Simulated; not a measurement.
# Electron bands of 1T-HfS₂ bilayer

1T-HfS₂ bilayer, a = 3.564 Å in the plane. The bands below were computed with LDA (a plane-wave cutoff of 420 eV and 18 × 18 × 1 k-points). Zero is the top of the valence band.

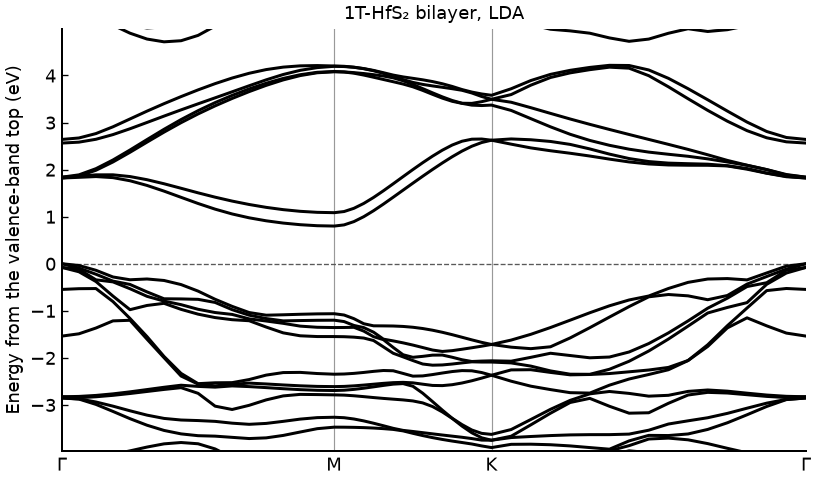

Along this path the valence-band top lies at Γ and the conduction-band bottom at M. The gap between them is 0.80 eV and indirect; the smallest vertical gap is 1.82 eV, at Γ. Spin–orbit coupling is left out.

| point | highest filled (eV) | lowest empty (eV) | difference (eV) |
| --- | --- | --- | --- |
| Γ | 0.00 | 1.82 | 1.82 |
| M | −1.06 | 0.80 | 1.86 |
| K | −1.72 | 2.62 | 4.34 |

Run time: 32 s on 4 threads of Arm Neoverse V2, shared host (SCF, bands and DOS, LDA, HfS2, 6 atoms, k-mesh 18×18×1, cutoff 420 eV).
